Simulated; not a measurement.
System: Al₃BP₄, space group Cm (No. 8) (cell built by us, not taken from a database).

Starting cell:
```yaml
crystal:
  lattice:
    - [6.16569, -1.84478, 0.02973]
    - [6.16569, 1.84478, 0.02973]
    - [-1.09046, 0.00000, 6.39101]
  atoms:
    - { symbol: B, position: [0.99884, 0.99884, 0.99501] }
    - { symbol: Al, position: [0.49912, 0.49912, 0.50103] }
    - { symbol: Al, position: [0.25370, 0.25370, 0.76237] }
    - { symbol: Al, position: [0.74611, 0.74611, 0.23547] }
    - { symbol: P, position: [0.55180, 0.55180, 0.15416] }
    - { symbol: P, position: [0.05929, 0.05929, 0.72200] }
    - { symbol: P, position: [0.83513, 0.83513, 0.94408] }
    - { symbol: P, position: [0.30601, 0.30601, 0.43588] }
```

Computed with an electronic-structure code: Born effective charges by linear response at the zone centre, in units of the proton charge, Cartesian axes of the given cell; DFT, r2SCAN, plane waves, PAW. Level: r2SCAN, no spin polarisation.

periodic directions 3; potentials PAW; wave cutoff 500 eV; k mesh 6×6×4.

What does the calculation give for the mean Born effective charge of each atom? The cases: B; Al 1; Al 2; Al 3; P 1; P 2; P 3; P 4.

The largest in size is that of P 4, −2.28 e, and the charges add up to 0.00 e. B is the most anisotropic: its diagonal components run from 0.85 to 1.37 e.

```csv
atom,mean Born effective charge (e),Born charge xx (e),Born charge zz (e)
B,1.06,0.971,0.851
Al 1,2.17,2.129,2.358
Al 2,2.17,2.209,2.226
Al 3,2.13,2.137,2.108
P 1,-1.50,-1.375,-1.349
P 2,-1.87,-1.753,-2.027
P 3,-1.89,-1.990,-1.817
P 4,-2.28,-2.329,-2.350
```

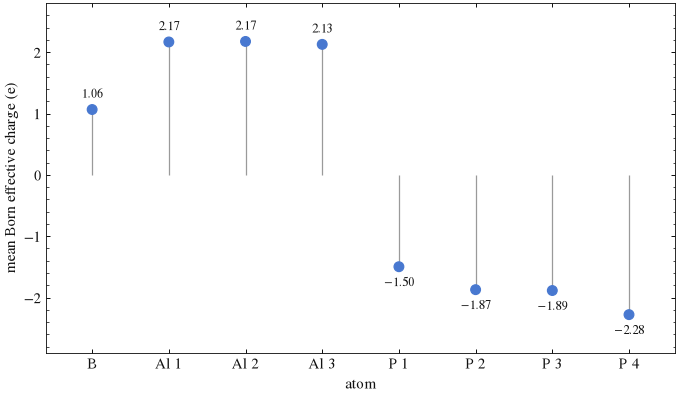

Run time: the run behind this (8 atoms in its input) took 2.1 min of wall time on 4 threads of Intel Xeon 6975P-C (Granite Rapids), with a peak memory of 3 GiB. The command was `dft run input.yaml --threads 4 --pin off --max-ram 6451MiB --backend cpu --events-out ev --progress --plain --runs-dir out`. The host was shared, so the time is rough. The program was a development build.
